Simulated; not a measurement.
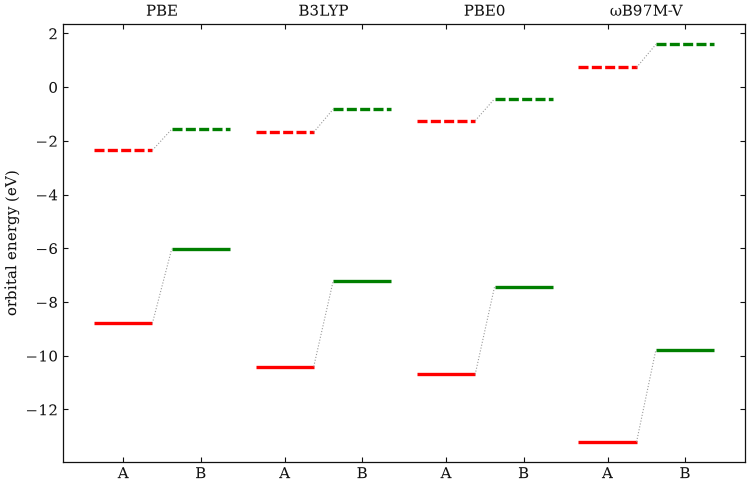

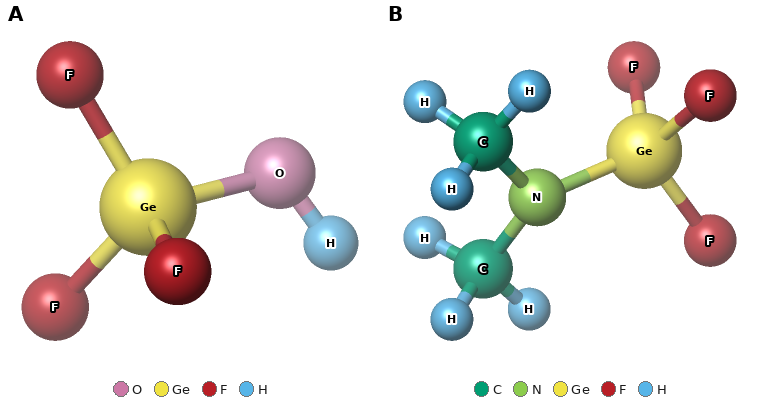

One change: A, GeHOF₃ (SMILES [OH][Ge]([F])([F])[F]), becomes B, C₂H₆F₃GeN (SMILES C[N](C)[Ge]([F])([F])[F]). OH on Ge is replaced by C₂H₆N (bound through N). HOMO (solid) and LUMO (dashed) computed in def2-TZVPP at PBE0-D4/def2-TZVP geometries, both minima by their frequencies, gas phase. Empty levels above zero depend strongly on the basis.

Q: What does the change do to HOMO and LUMO?

A: PBE: the HOMO rises by 2.78 eV, the LUMO rises by 0.78 eV, and the separation goes from 6.45 to 4.45 eV. B3LYP: the HOMO rises by 3.18 eV, the LUMO rises by 0.85 eV, and the separation goes from 8.72 to 6.40 eV. PBE0: the HOMO rises by 3.26 eV, the LUMO rises by 0.82 eV, and the separation goes from 9.45 to 7.00 eV. ωB97M-V: the HOMO rises by 3.44 eV, the LUMO rises by 0.86 eV, and the separation goes from 13.94 to 11.36 eV.

Q: Do the functionals agree on the effect?

A: They agree on the direction for both levels; the HOMO shift lies between 2.78 and 3.44 eV and the LUMO shift between 0.78 and 0.86 eV, while the separations themselves differ by up to 7.5 eV between functionals.
